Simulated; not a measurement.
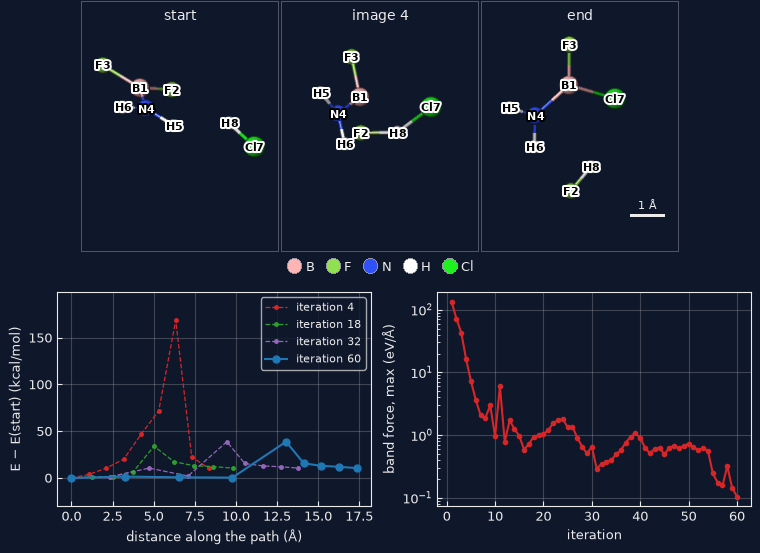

A nudged-elastic-band calculation for BNH3ClF2. Images are numbered from 0 (start) to 8 (end). The plot follows the band through its iterations. The picture is a ball-and-stick view, seen from a free direction.

Computed with RKS B3LYP-D4/def2-SVPD. Run with 7 movable images; climbing image; force threshold 0.05 eV/Å; iteration limit 60; starting path through a guess of the saddle point.

**How did the profile develop, and is the result final?**

The result isn't final. The band hadn't converged when the run stopped after 60 iterations. The largest component of the band force went from 140 to 0.1 eV/Å. The barrier read from it is provisional, though the highest image hardly moved in the last two iterations. The first iteration put the highest image at 1013.6 kcal/mol. Forward barrier 38.8 kcal/mol, backward barrier 28.3 kcal/mol, with image 4 at the top; the reaction energy is +10.5 kcal/mol.

The B3LYP-D4/def2-SVPD path search behind this (8 atoms in its input) lasted 13 min of wall time on 4 threads of Arm Neoverse V2, with a peak memory of 0.38 GiB. The host was shared, so the time is rough. The program was a development build.
